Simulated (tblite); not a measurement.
Run report: C2H9BCl2Si2, frequency calculation

C2H9BCl2Si2, SMILES [SiH3]C([SiH3])CB(Cl)Cl, computed with GFN2-xTB harmonic vibrations, gas phase (tblite 0.8.0).

It belongs to a series of runs on one base structure; here: H on C replaced by BCl2.

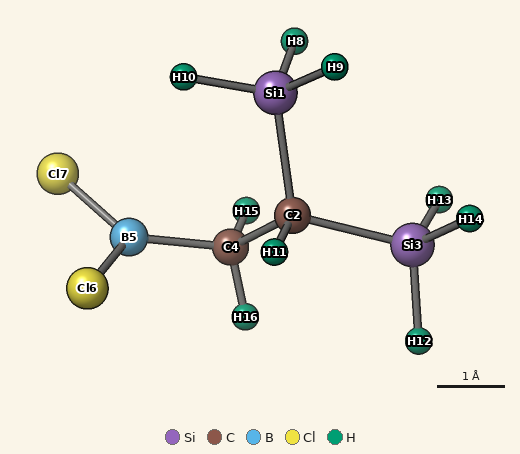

Fig. 1: The input geometry (ball-and-stick view, seen at a tilt; atoms are numbered from 1 in the order of the input). Bond lengths as drawn: B–C 1.59 Å, B–Cl 1.72 Å, C–C 1.55 Å, C–H 1.09 to 1.10 Å, C–Si 1.91 Å and H–Si 1.46 to 1.47 Å.

The input:
```
{"job": {"kind": "ir", "xc": "GFN2-xTB", "basis": "xTB"}, "charge": 0, "multiplicity": 1}
Si    -0.239911     1.347864     1.156363
C     -0.438872     0.040387    -0.216226
Si    -1.768983    -1.271537     0.174327
C      0.911219    -0.643854    -0.538535
B      1.991054     0.384074    -1.078929
Cl     1.667784     1.332290    -2.477101
Cl     3.497097     0.614339    -0.281669
H      0.260118     0.697984     2.369601
H     -1.538333     1.972687     1.407714
H      0.715129     2.377471     0.734502
H     -0.762700     0.568483    -1.118941
H     -1.883128    -2.180941    -0.971171
H     -1.364489    -2.035797     1.356004
H     -3.052776    -0.613296     0.413048
H      1.267628    -1.163514     0.353494
H      0.731564    -1.417696    -1.293892
```

The first line tells a small driver script what to run in tblite; the rest is the geometry in Å.

Launched with:
```bash
OMP_NUM_THREADS=1 python <driver script> task.json out
```

Log:
```
mode    cm-1     km/mol
  1      19.0      0.06
  2      47.4      0.43
  3      91.0      0.68
  4     122.9      0.07
  5     128.4      0.22
  6     162.7      0.46
  7     201.8      1.72
  8     251.5      0.70
  9     266.3      3.06
 10     289.7      1.20
 11     418.3      7.53
 12     501.4     22.59
 13     512.7      4.83
 14     514.6     23.41
 15     547.3     34.46
 16     571.2     79.26
 17     672.1     49.33
 18     692.9     90.02
 19     762.8     15.84
 20     777.5    478.84
 21     778.5    427.98
 22     783.8    127.56
 23     800.6    254.46
 24     804.5    328.99
 25     834.0    115.66
 26     897.6     17.52
 27    1000.0     96.94
 28    1048.7     16.27
 29    1088.5     34.82
 30    1136.7     69.58
 31    1232.7     27.17
 32    1301.9      4.07
 33    1480.1      5.69
 34    2232.0    301.02
 35    2240.7    288.09
 36    2252.5     32.69
 37    2263.1    436.62
 38    2266.2     25.06
 39    2279.4    681.26
 40    2915.5     11.26
 41    2922.7     42.50
 42    2974.9     23.84
```

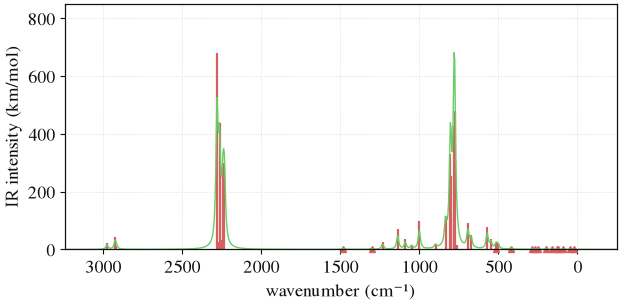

Fig. 2: Harmonic infrared spectrum, unscaled: sticks (degenerate modes added up, dark ones marked on the axis) with a Lorentzian envelope of 16 cm⁻¹ full width, scaled to the tallest stick. 42 modes from 19 to 2975 cm⁻¹, none imaginary. The strongest line is at 2279 cm⁻¹ (681 km/mol).

Results in brief:

```tsv
quantity	value
outcome	converged
total energy	−618.1913 eV
zero-point energy	61.5950 kcal/mol
hardware	1 CPU thread, shared host
wall time	1.1 s
peak memory	0.18 GiB
```

Hardware used: one thread of Intel Xeon at 2.7 GHz. The machine was shared with other jobs.
